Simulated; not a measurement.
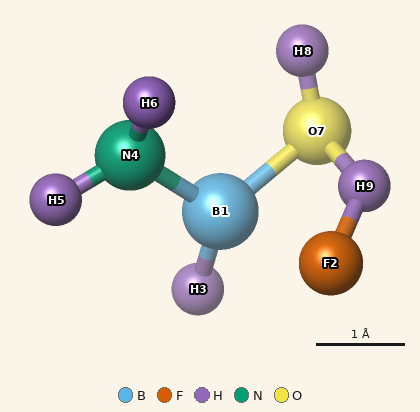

Figure 1. The starting structure (ball-and-stick view, seen at a tilt; atoms are numbered from 1 in the order of the input).

## BNH5OF: molecular dynamics (part 1 of 3)

System: BNH5OF.
Method: RKS BHLYP-D4/def2-SVP.

It belongs to a series of runs on one base structure; here: dynamics from the highest image of the converged band. Figures and captions count atoms from 1; the log counts them from 0 in places.

The input:
```yaml
crystal:
  periodic: [false, false, false]
  atoms:
    - { symbol: B, position_ang: [-0.145342, 0.266762, -0.050976] }
    - { symbol: F, position_ang: [-0.364484, -0.021927, 1.626925] }
    - { symbol: H, position_ang: [0.886375, -0.260328, -0.335764] }
    - { symbol: "N", position_ang: [-1.314348, 0.017487, -0.816269] }
    - { symbol: H, position_ang: [-1.364254, -0.840425, -1.336125] }
    - { symbol: H, position_ang: [-2.22115, 0.290183, -0.475155] }
    - { symbol: O, position_ang: [0.009033, 1.701494, 0.433058] }
    - { symbol: H, position_ang: [-0.694267, 2.267943, 0.117123] }
    - { symbol: H, position_ang: [-0.207761, 1.119913, 1.423981] }
basis:
  gaussian: { orbitals: def2-SVP }
hamiltonian:
  xc: { name: BHLYP }
  dispersion: d4
md:
  timestep: 0.5
  n_steps: 200
  ensemble: nve
  temperature: 100.0
  initial_velocities: maxwell_boltzmann
  seed: 6250
```

Run on 1 thread of Intel Xeon (Granite Rapids), 32 GiB of memory available, shared host.

Launch command:
```bash
dft run input.yaml --threads 1 --pin off --max-ram 2048MiB --backend cpu --events-out ev --progress --plain --runs-dir out
```

The program's output:
```
Engine: dft, x86_64-unknown-linux-gnu
Functional definition: BHLYP
  parameter a = 0.5
  exchange = (1 - a)*b88_x + a*exact_x
  correlation = lyp_c
882 factors; integrals over basis functions are off by at most 3.2e-4 eV
mean field evaluation 1: about -6999.2283 eV, gradient 5.4e1 eV
mean field evaluation 2: about -7000.0425 eV, gradient 5.0e1 eV
mean field evaluation 4: about -7004.4420 eV, gradient 1.2e0 eV
mean field evaluation 8: about -7004.5310 eV, gradient 8.3e-2 eV
mean field -7004.53099623 eV, -257.4117662697 hartree, gradient 5.3e-5 eV, S^2 0.000000; 0 other end points of the search recorded, 0 dependent functions left out
the calculation of the forces begins
reference -7004.53113232 eV, -257.4117712711 hartree; 17, 17 occupied and 64, 64 virtual orbitals, 882 factors
md step     0: t =     0.00 fs  T =   100.0 K  F+E_penalty+E_count = -7004.64877572 eV  E_kin = 0.090482 eV  conserved = -7004.55829372 eV  (25 SCF iters)
these checks for a lower state are left out or cut short: starts, cluster_reference, orbital_swaps, neighbouring_geometries, increment
882 factors; integrals over basis functions are off by at most 3.2e-4 eV
mean field evaluation 16: about -7004.4388 eV, gradient 9.7e-1 eV
mean field -7004.52767136 eV, -257.4116440832 hartree, gradient 1.5e-5 eV, S^2 0.000000; 0 other end points of the search recorded, 0 dependent functions left out
the calculation of the forces begins
reference -7004.52780760 eV, -257.4116490898 hartree; 17, 17 occupied and 64, 64 virtual orbitals, 882 factors
md step     1: t =     0.50 fs  T =    96.4 K  F+E_penalty+E_count = -7004.64543594 eV  E_kin = 0.087228 eV  conserved = -7004.55820762 eV  (33 SCF iters)
[... from here on the SCF iterations and repeated set-up lines of each step are left out, up to the last step ...]
md step     2: t =     1.00 fs  T =    87.0 K  F+E_penalty+E_count = -7004.63674428 eV  E_kin = 0.078752 eV  conserved = -7004.55799233 eV  (32 SCF iters)
md step     3: t =     1.50 fs  T =    75.5 K  F+E_penalty+E_count = -7004.62604176 eV  E_kin = 0.068295 eV  conserved = -7004.55774682 eV  (33 SCF iters)
md step     4: t =     2.00 fs  T =    65.8 K  F+E_penalty+E_count = -7004.61715101 eV  E_kin = 0.059573 eV  conserved = -7004.55757822 eV  (25 SCF iters)
md step     5: t =     2.50 fs  T =    61.0 K  F+E_penalty+E_count = -7004.61271015 eV  E_kin = 0.055158 eV  conserved = -7004.55755167 eV  (24 SCF iters)
md step     6: t =     3.00 fs  T =    61.3 K  F+E_penalty+E_count = -7004.61315740 eV  E_kin = 0.055495 eV  conserved = -7004.55766191 eV  (25 SCF iters)
md step     7: t =     3.50 fs  T =    65.2 K  F+E_penalty+E_count = -7004.61679861 eV  E_kin = 0.058955 eV  conserved = -7004.55784395 eV  (33 SCF iters)
md step     8: t =     4.00 fs  T =    69.4 K  F+E_penalty+E_count = -7004.62080903 eV  E_kin = 0.062800 eV  conserved = -7004.55800947 eV  (33 SCF iters)
md step     9: t =     4.50 fs  T =    71.3 K  F+E_penalty+E_count = -7004.62261538 eV  E_kin = 0.064531 eV  conserved = -7004.55808457 eV  (33 SCF iters)
md step    10: t =     5.00 fs  T =    69.7 K  F+E_penalty+E_count = -7004.62105926 eV  E_kin = 0.063023 eV  conserved = -7004.55803590 eV  (32 SCF iters)
md step    11: t =     5.50 fs  T =    65.2 K  F+E_penalty+E_count = -7004.61691576 eV  E_kin = 0.059032 eV  conserved = -7004.55788349 eV  (33 SCF iters)
md step    12: t =     6.00 fs  T =    60.6 K  F+E_penalty+E_count = -7004.61256285 eV  E_kin = 0.054865 eV  conserved = -7004.55769796 eV  (32 SCF iters)
md step    13: t =     6.50 fs  T =    58.9 K  F+E_penalty+E_count = -7004.61087093 eV  E_kin = 0.053298 eV  conserved = -7004.55757278 eV  (33 SCF iters)
md step    14: t =     7.00 fs  T =    62.1 K  F+E_penalty+E_count = -7004.61376606 eV  E_kin = 0.056192 eV  conserved = -7004.55757452 eV  (33 SCF iters)
md step    15: t =     7.50 fs  T =    70.2 K  F+E_penalty+E_count = -7004.62122832 eV  E_kin = 0.063529 eV  conserved = -7004.55769931 eV  (32 SCF iters)
md step    16: t =     8.00 fs  T =    81.2 K  F+E_penalty+E_count = -7004.63136832 eV  E_kin = 0.073498 eV  conserved = -7004.55787011 eV  (27 SCF iters)
md step    17: t =     8.50 fs  T =    92.4 K  F+E_penalty+E_count = -7004.64159666 eV  E_kin = 0.083611 eV  conserved = -7004.55798572 eV  (32 SCF iters)
md step    18: t =     9.00 fs  T =   101.9 K  F+E_penalty+E_count = -7004.65016502 eV  E_kin = 0.092181 eV  conserved = -7004.55798385 eV  (32 SCF iters)
md step    19: t =     9.50 fs  T =   109.7 K  F+E_penalty+E_count = -7004.65711933 eV  E_kin = 0.099242 eV  conserved = -7004.55787770 eV  (31 SCF iters)
md step    20: t =    10.00 fs  T =   117.6 K  F+E_penalty+E_count = -7004.66411134 eV  E_kin = 0.106369 eV  conserved = -7004.55774213 eV  (32 SCF iters)
md step    21: t =    10.50 fs  T =   127.8 K  F+E_penalty+E_count = -7004.67326974 eV  E_kin = 0.115608 eV  conserved = -7004.55766220 eV  (32 SCF iters)
md step    22: t =    11.00 fs  T =   141.7 K  F+E_penalty+E_count = -7004.68590214 eV  E_kin = 0.128221 eV  conserved = -7004.55768128 eV  (32 SCF iters)
md step    23: t =    11.50 fs  T =   159.2 K  F+E_penalty+E_count = -7004.70181073 eV  E_kin = 0.144027 eV  conserved = -7004.55778381 eV  (32 SCF iters)
md step    24: t =    12.00 fs  T =   178.6 K  F+E_penalty+E_count = -7004.71949954 eV  E_kin = 0.161583 eV  conserved = -7004.55791678 eV  (32 SCF iters)
md step    25: t =    12.50 fs  T =   197.8 K  F+E_penalty+E_count = -7004.73697331 eV  E_kin = 0.178949 eV  conserved = -7004.55802409 eV  (32 SCF iters)
md step    26: t =    13.00 fs  T =   215.0 K  F+E_penalty+E_count = -7004.75261337 eV  E_kin = 0.194545 eV  conserved = -7004.55806832 eV  (32 SCF iters, 3 dispersion substeps)
md step    27: t =    13.50 fs  T =   229.6 K  F+E_penalty+E_count = -7004.76577928 eV  E_kin = 0.207743 eV  conserved = -7004.55803612 eV  (31 SCF iters, 3 dispersion substeps)
md step    28: t =    14.00 fs  T =   242.1 K  F+E_penalty+E_count = -7004.77703077 eV  E_kin = 0.219094 eV  conserved = -7004.55793726 eV  (32 SCF iters, 3 dispersion substeps)
md step    29: t =    14.50 fs  T =   254.4 K  F+E_penalty+E_count = -7004.78796276 eV  E_kin = 0.230157 eV  conserved = -7004.55780614 eV  (32 SCF iters, 3 dispersion substeps)
md step    30: t =    15.00 fs  T =   268.5 K  F+E_penalty+E_count = -7004.80064167 eV  E_kin = 0.242942 eV  conserved = -7004.55769997 eV  (31 SCF iters, 3 dispersion substeps)
md step    31: t =    15.50 fs  T =   286.3 K  F+E_penalty+E_count = -7004.81671099 eV  E_kin = 0.259033 eV  conserved = -7004.55767821 eV  (31 SCF iters, 3 dispersion substeps)
md step    32: t =    16.00 fs  T =   308.0 K  F+E_penalty+E_count = -7004.83649389 eV  E_kin = 0.278728 eV  conserved = -7004.55776591 eV  (32 SCF iters, 3 dispersion substeps)
md step    33: t =    16.50 fs  T =   332.3 K  F+E_penalty+E_count = -7004.85864125 eV  E_kin = 0.300715 eV  conserved = -7004.55792652 eV  (31 SCF iters, 3 dispersion substeps)
md step    34: t =    17.00 fs  T =   356.6 K  F+E_penalty+E_count = -7004.88070552 eV  E_kin = 0.322629 eV  conserved = -7004.55807608 eV  (26 SCF iters, 3 dispersion substeps)
md step    35: t =    17.50 fs  T =   378.3 K  F+E_penalty+E_count = -7004.90040584 eV  E_kin = 0.342267 eV  conserved = -7004.55813848 eV  (32 SCF iters, 3 dispersion substeps)
md step    36: t =    18.00 fs  T =   396.4 K  F+E_penalty+E_count = -7004.91677426 eV  E_kin = 0.358678 eV  conserved = -7004.55809595 eV  (31 SCF iters, 3 dispersion substeps)
md step    37: t =    18.50 fs  T =   411.6 K  F+E_penalty+E_count = -7004.93043646 eV  E_kin = 0.372443 eV  conserved = -7004.55799327 eV  (32 SCF iters, 3 dispersion substeps)
md step    38: t =    19.00 fs  T =   425.6 K  F+E_penalty+E_count = -7004.94296136 eV  E_kin = 0.385066 eV  conserved = -7004.55789581 eV  (31 SCF iters, 3 dispersion substeps)
md step    39: t =    19.50 fs  T =   439.9 K  F+E_penalty+E_count = -7004.95588153 eV  E_kin = 0.398037 eV  conserved = -7004.55784418 eV  (32 SCF iters, 3 dispersion substeps)
md step    40: t =    20.00 fs  T =   455.6 K  F+E_penalty+E_count = -7004.97005812 eV  E_kin = 0.412218 eV  conserved = -7004.55784050 eV  (32 SCF iters, 3 dispersion substeps)
md step    41: t =    20.50 fs  T =   472.7 K  F+E_penalty+E_count = -7004.98561652 eV  E_kin = 0.427752 eV  conserved = -7004.55786475 eV  (31 SCF iters, 3 dispersion substeps)
md step    42: t =    21.00 fs  T =   491.1 K  F+E_penalty+E_count = -7005.00223203 eV  E_kin = 0.444336 eV  conserved = -7004.55789650 eV  (31 SCF iters, 3 dispersion substeps)
md step    43: t =    21.50 fs  T =   510.1 K  F+E_penalty+E_count = -7005.01944367 eV  E_kin = 0.461519 eV  conserved = -7004.55792516 eV  (32 SCF iters, 3 dispersion substeps)
md step    44: t =    22.00 fs  T =   529.3 K  F+E_penalty+E_count = -7005.03682810 eV  E_kin = 0.478879 eV  conserved = -7004.55794909 eV  (32 SCF iters, 3 dispersion substeps)
md step    45: t =    22.50 fs  T =   548.2 K  F+E_penalty+E_count = -7005.05403305 eV  E_kin = 0.496063 eV  conserved = -7004.55797017 eV  (31 SCF iters, 3 dispersion substeps)
md step    46: t =    23.00 fs  T =   566.7 K  F+E_penalty+E_count = -7005.07075110 eV  E_kin = 0.512763 eV  conserved = -7004.55798810 eV  (32 SCF iters, 3 dispersion substeps)
md step    47: t =    23.50 fs  T =   584.3 K  F+E_penalty+E_count = -7005.08672445 eV  E_kin = 0.528727 eV  conserved = -7004.55799777 eV  (31 SCF iters, 3 dispersion substeps)
md step    48: t =    24.00 fs  T =   601.0 K  F+E_penalty+E_count = -7005.10181586 eV  E_kin = 0.543822 eV  conserved = -7004.55799432 eV  (32 SCF iters, 3 dispersion substeps)
md step    49: t =    24.50 fs  T =   616.8 K  F+E_penalty+E_count = -7005.11608119 eV  E_kin = 0.558102 eV  conserved = -7004.55797887 eV  (31 SCF iters, 3 dispersion substeps)
md step    50: t =    25.00 fs  T =   632.0 K  F+E_penalty+E_count = -7005.12976368 eV  E_kin = 0.571808 eV  conserved = -7004.55795616 eV  (32 SCF iters, 3 dispersion substeps)
md step    51: t =    25.50 fs  T =   646.9 K  F+E_penalty+E_count = -7005.14323540 eV  E_kin = 0.585308 eV  conserved = -7004.55792788 eV  (25 SCF iters, 3 dispersion substeps)
md step    52: t =    26.00 fs  T =   662.1 K  F+E_penalty+E_count = -7005.15696662 eV  E_kin = 0.599072 eV  conserved = -7004.55789480 eV  (31 SCF iters, 3 dispersion substeps)
md step    53: t =    26.50 fs  T =   678.2 K  F+E_penalty+E_count = -7005.17148923 eV  E_kin = 0.613622 eV  conserved = -7004.55786689 eV  (31 SCF iters, 3 dispersion substeps)
md step    54: t =    27.00 fs  T =   695.6 K  F+E_penalty+E_count = -7005.18722965 eV  E_kin = 0.629367 eV  conserved = -7004.55786220 eV  (31 SCF iters, 3 dispersion substeps)
md step    55: t =    27.50 fs  T =   714.3 K  F+E_penalty+E_count = -7005.20424332 eV  E_kin = 0.646354 eV  conserved = -7004.55788971 eV  (32 SCF iters, 3 dispersion substeps)
md step    56: t =    28.00 fs  T =   734.0 K  F+E_penalty+E_count = -7005.22209771 eV  E_kin = 0.664162 eV  conserved = -7004.55793551 eV  (32 SCF iters, 3 dispersion substeps)
md step    57: t =    28.50 fs  T =   753.9 K  F+E_penalty+E_count = -7005.24009215 eV  E_kin = 0.682122 eV  conserved = -7004.55797043 eV  (32 SCF iters, 3 dispersion substeps)
md step    58: t =    29.00 fs  T =   773.3 K  F+E_penalty+E_count = -7005.25769986 eV  E_kin = 0.699728 eV  conserved = -7004.55797169 eV  (32 SCF iters, 3 dispersion substeps)
md step    59: t =    29.50 fs  T =   792.4 K  F+E_penalty+E_count = -7005.27490562 eV  E_kin = 0.716965 eV  conserved = -7004.55794111 eV  (31 SCF iters, 3 dispersion substeps)
md step    60: t =    30.00 fs  T =   811.5 K  F+E_penalty+E_count = -7005.29216308 eV  E_kin = 0.734255 eV  conserved = -7004.55790837 eV  (31 SCF iters, 3 dispersion substeps)
md step    61: t =    30.50 fs  T =   831.1 K  F+E_penalty+E_count = -7005.30993042 eV  E_kin = 0.752015 eV  conserved = -7004.55791567 eV  (31 SCF iters, 3 dispersion substeps)
md step    62: t =    31.00 fs  T =   851.0 K  F+E_penalty+E_count = -7005.32803022 eV  E_kin = 0.770042 eV  conserved = -7004.55798803 eV  (31 SCF iters, 3 dispersion substeps)
md step    63: t =    31.50 fs  T =   870.0 K  F+E_penalty+E_count = -7005.34529263 eV  E_kin = 0.787188 eV  conserved = -7004.55810507 eV  (31 SCF iters, 3 dispersion substeps)
md step    64: t =    32.00 fs  T =   886.0 K  F+E_penalty+E_count = -7005.35989350 eV  E_kin = 0.801693 eV  conserved = -7004.55820057 eV  (32 SCF iters, 3 dispersion substeps)
md step    65: t =    32.50 fs  T =   897.6 K  F+E_penalty+E_count = -7005.37036653 eV  E_kin = 0.812164 eV  conserved = -7004.55820232 eV  (31 SCF iters, 3 dispersion substeps)
md step    66: t =    33.00 fs  T =   904.7 K  F+E_penalty+E_count = -7005.37668830 eV  E_kin = 0.818602 eV  conserved = -7004.55808679 eV  (32 SCF iters, 3 dispersion substeps)
md step    67: t =    33.50 fs  T =   909.3 K  F+E_penalty+E_count = -7005.38062873 eV  E_kin = 0.822726 eV  conserved = -7004.55790282 eV  (26 SCF iters, 3 dispersion substeps)
md step    68: t =    34.00 fs  T =   914.3 K  F+E_penalty+E_count = -7005.38500357 eV  E_kin = 0.827258 eV  conserved = -7004.55774560 eV  (32 SCF iters, 3 dispersion substeps)
md step    69: t =    34.50 fs  T =   922.3 K  F+E_penalty+E_count = -7005.39221984 eV  E_kin = 0.834520 eV  conserved = -7004.55769977 eV  (31 SCF iters, 3 dispersion substeps)
md step    70: t =    35.00 fs  T =   934.1 K  F+E_penalty+E_count = -7005.40297497 eV  E_kin = 0.845184 eV  conserved = -7004.55779109 eV  (31 SCF iters, 3 dispersion substeps)
md step    71: t =    35.50 fs  T =   948.1 K  F+E_penalty+E_count = -7005.41584627 eV  E_kin = 0.857871 eV  conserved = -7004.55797487 eV  (31 SCF iters, 3 dispersion substeps)
md step    72: t =    36.00 fs  T =   961.3 K  F+E_penalty+E_count = -7005.42797064 eV  E_kin = 0.869810 eV  conserved = -7004.55816021 eV  (32 SCF iters, 3 dispersion substeps)
md step    73: t =    36.50 fs  T =   970.6 K  F+E_penalty+E_count = -7005.43645045 eV  E_kin = 0.878196 eV  conserved = -7004.55825448 eV  (30 SCF iters, 3 dispersion substeps)
md step    74: t =    37.00 fs  T =   974.3 K  F+E_penalty+E_count = -7005.43979525 eV  E_kin = 0.881589 eV  conserved = -7004.55820672 eV  (31 SCF iters, 3 dispersion substeps)
md step    75: t =    37.50 fs  T =   973.3 K  F+E_penalty+E_count = -7005.43872395 eV  E_kin = 0.880694 eV  conserved = -7004.55802948 eV  (31 SCF iters, 3 dispersion substeps)
md step    76: t =    38.00 fs  T =   970.5 K  F+E_penalty+E_count = -7005.43596724 eV  E_kin = 0.878172 eV  conserved = -7004.55779569 eV  (31 SCF iters, 3 dispersion substeps)
md step    77: t =    38.50 fs  T =   969.8 K  F+E_penalty+E_count = -7005.43513108 eV  E_kin = 0.877522 eV  conserved = -7004.55760897 eV  (30 SCF iters, 3 dispersion substeps)
md step    78: t =    39.00 fs  T =   974.3 K  F+E_penalty+E_count = -7005.43908597 eV  E_kin = 0.881528 eV  conserved = -7004.55755815 eV  (32 SCF iters, 3 dispersion substeps)
md step    79: t =    39.50 fs  T =   984.7 K  F+E_penalty+E_count = -7005.44860473 eV  E_kin = 0.890934 eV  conserved = -7004.55767088 eV  (31 SCF iters, 3 dispersion substeps)
md step    80: t =    40.00 fs  T =   999.2 K  F+E_penalty+E_count = -7005.46195834 eV  E_kin = 0.904066 eV  conserved = -7004.55789252 eV  (32 SCF iters, 3 dispersion substeps)
md step    81: t =    40.50 fs  T =  1014.2 K  F+E_penalty+E_count = -7005.47577300 eV  E_kin = 0.917664 eV  conserved = -7004.55810918 eV  (32 SCF iters, 3 dispersion substeps)
md step    82: t =    41.00 fs  T =  1026.3 K  F+E_penalty+E_count = -7005.48678192 eV  E_kin = 0.928575 eV  conserved = -7004.55820653 eV  (31 SCF iters, 3 dispersion substeps)
md step    83: t =    41.50 fs  T =  1033.8 K  F+E_penalty+E_count = -7005.49356291 eV  E_kin = 0.935429 eV  conserved = -7004.55813426 eV  (32 SCF iters, 3 dispersion substeps)
md step    84: t =    42.00 fs  T =  1038.2 K  F+E_penalty+E_count = -7005.49728079 eV  E_kin = 0.939341 eV  conserved = -7004.55793979 eV  (25 SCF iters, 3 dispersion substeps)
md step    85: t =    42.50 fs  T =  1042.4 K  F+E_penalty+E_count = -7005.50094055 eV  E_kin = 0.943195 eV  conserved = -7004.55774554 eV  (31 SCF iters, 3 dispersion substeps)
md step    86: t =    43.00 fs  T =  1049.7 K  F+E_penalty+E_count = -7005.50751138 eV  E_kin = 0.949834 eV  conserved = -7004.55767700 eV  (32 SCF iters, 3 dispersion substeps)
md step    87: t =    43.50 fs  T =  1061.2 K  F+E_penalty+E_count = -7005.51802067 eV  E_kin = 0.960237 eV  conserved = -7004.55778387 eV  (32 SCF iters, 3 dispersion substeps)
md step    88: t =    44.00 fs  T =  1075.1 K  F+E_penalty+E_count = -7005.53080387 eV  E_kin = 0.972795 eV  conserved = -7004.55800935 eV  (30 SCF iters, 3 dispersion substeps)
md step    89: t =    44.50 fs  T =  1087.7 K  F+E_penalty+E_count = -7005.54236820 eV  E_kin = 0.984140 eV  conserved = -7004.55822862 eV  (30 SCF iters, 3 dispersion substeps)
md step    90: t =    45.00 fs  T =  1095.2 K  F+E_penalty+E_count = -7005.54929973 eV  E_kin = 0.990975 eV  conserved = -7004.55832432 eV  (31 SCF iters, 3 dispersion substeps)
md step    91: t =    45.50 fs  T =  1096.2 K  F+E_penalty+E_count = -7005.55007581 eV  E_kin = 0.991828 eV  conserved = -7004.55824816 eV  (31 SCF iters, 3 dispersion substeps)
md step    92: t =    46.00 fs  T =  1091.7 K  F+E_penalty+E_count = -7005.54583177 eV  E_kin = 0.987793 eV  conserved = -7004.55803870 eV  (31 SCF iters, 3 dispersion substeps)
md step    93: t =    46.50 fs  T =  1085.3 K  F+E_penalty+E_count = -7005.53977839 eV  E_kin = 0.981980 eV  conserved = -7004.55779870 eV  (31 SCF iters, 3 dispersion substeps)
md step    94: t =    47.00 fs  T =  1080.8 K  F+E_penalty+E_count = -7005.53561594 eV  E_kin = 0.977970 eV  conserved = -7004.55764567 eV  (32 SCF iters, 3 dispersion substeps)
md step    95: t =    47.50 fs  T =  1080.9 K  F+E_penalty+E_count = -7005.53571376 eV  E_kin = 0.978057 eV  conserved = -7004.55765702 eV  (33 SCF iters, 3 dispersion substeps)
md step    96: t =    48.00 fs  T =  1085.4 K  F+E_penalty+E_count = -7005.53991424 eV  E_kin = 0.982082 eV  conserved = -7004.55783188 eV  (33 SCF iters, 3 dispersion substeps)
md step    97: t =    48.50 fs  T =  1091.3 K  F+E_penalty+E_count = -7005.54553857 eV  E_kin = 0.987447 eV  conserved = -7004.55809185 eV  (33 SCF iters, 3 dispersion substeps)
md step    98: t =    49.00 fs  T =  1094.4 K  F+E_penalty+E_count = -7005.54859514 eV  E_kin = 0.990279 eV  conserved = -7004.55831644 eV  (33 SCF iters, 3 dispersion substeps)
md step    99: t =    49.50 fs  T =  1091.1 K  F+E_penalty+E_count = -7005.54564192 eV  E_kin = 0.987246 eV  conserved = -7004.55839633 eV  (33 SCF iters, 3 dispersion substeps)
md step   100: t =    50.00 fs  T =  1080.0 K  F+E_penalty+E_count = -7005.53547422 eV  E_kin = 0.977192 eV  conserved = -7004.55828267 eV  (25 SCF iters, 3 dispersion substeps)
md step   101: t =    50.50 fs  T =  1063.0 K  F+E_penalty+E_count = -7005.51986001 eV  E_kin = 0.961843 eV  conserved = -7004.55801731 eV  (32 SCF iters, 3 dispersion substeps)
md step   102: t =    51.00 fs  T =  1044.6 K  F+E_penalty+E_count = -7005.50287253 eV  E_kin = 0.945149 eV  conserved = -7004.55772361 eV  (32 SCF iters, 3 dispersion substeps)
md step   103: t =    51.50 fs  T =  1029.4 K  F+E_penalty+E_count = -7005.48898703 eV  E_kin = 0.931438 eV  conserved = -7004.55754871 eV  (31 SCF iters, 3 dispersion substeps)
md step   104: t =    52.00 fs  T =  1020.4 K  F+E_penalty+E_count = -7005.48084441 eV  E_kin = 0.923266 eV  conserved = -7004.55757882 eV  (31 SCF iters, 3 dispersion substeps)
md step   105: t =    52.50 fs  T =  1017.0 K  F+E_penalty+E_count = -7005.47795605 eV  E_kin = 0.920172 eV  conserved = -7004.55778409 eV  (31 SCF iters, 3 dispersion substeps)
```

Run time: the BHLYP-D4/def2-SVP dynamics run behind this (9 atoms in its input) needed 4.8 min of wall time on one thread of Intel Xeon 6975P-C (Granite Rapids). The machine was shared, so the time is rough. The program was a development build.
